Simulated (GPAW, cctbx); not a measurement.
# Where the spherical-atom model fails for RbMnF₃

RbMnF₃, cubic, space group Pm3̄m (No. 221); a = 4.287 Å. X-ray intensities were simulated from a PBE density from GPAW (a 550 eV cutoff and 5 × 5 × 5 k-points), with known thermal motion and noise (60,000 counts for the strongest reflection, and 1.5 % on top), and then refined in cctbx with spherical atoms, as is usual. The goodness of fit tells how far the misfit exceeds the noise, for three ranges of the data; d is the spacing of the reflecting planes.

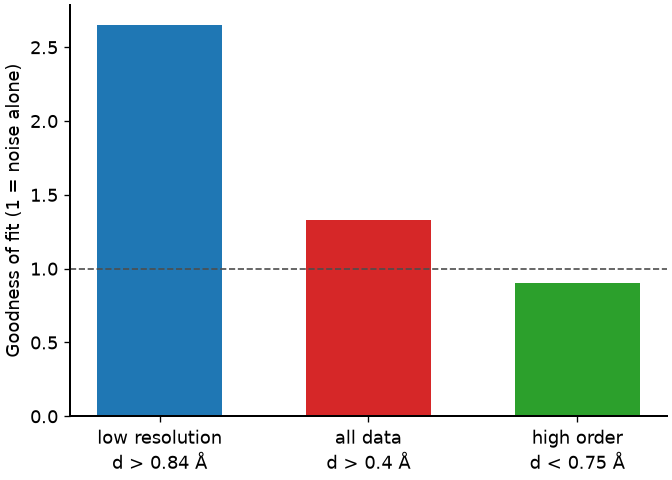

With the low-resolution data alone the goodness of fit is 2.7, with the high-order data 0.9. Electrons moved by bonding scatter mostly to low angles, and spherical atoms can't follow them there. In all three fits the displacement parameters stay within 5 % or three standard uncertainties of the true ones.

Measured cost of the runs behind these results (RbMnF3), on shared hosts:

| program | run | level | atoms | k-mesh | cutoff | hardware | runs | wall time |
| --- | --- | --- | --- | --- | --- | --- | --- | --- |
| GPAW | SCF and density | PBE, spin-polarised | 5 | 5×5×5 | 550 eV | 4 MPI ranks of Intel Xeon at 2.60GHz (Ice Lake) | 1 | 13 s |
| cctbx | simulated reflections | – | – | – | – | 1 thread of Intel Xeon at 2.60GHz (Ice Lake) | 1 | 0.26 s |
| cctbx | refinement | – | – | – | – | 1 thread of Intel Xeon at 2.60GHz (Ice Lake) | 3 | 0.33 to 0.35 s each |

Each time is that of one step. Some steps read the files of earlier runs, which need not all be listed here.
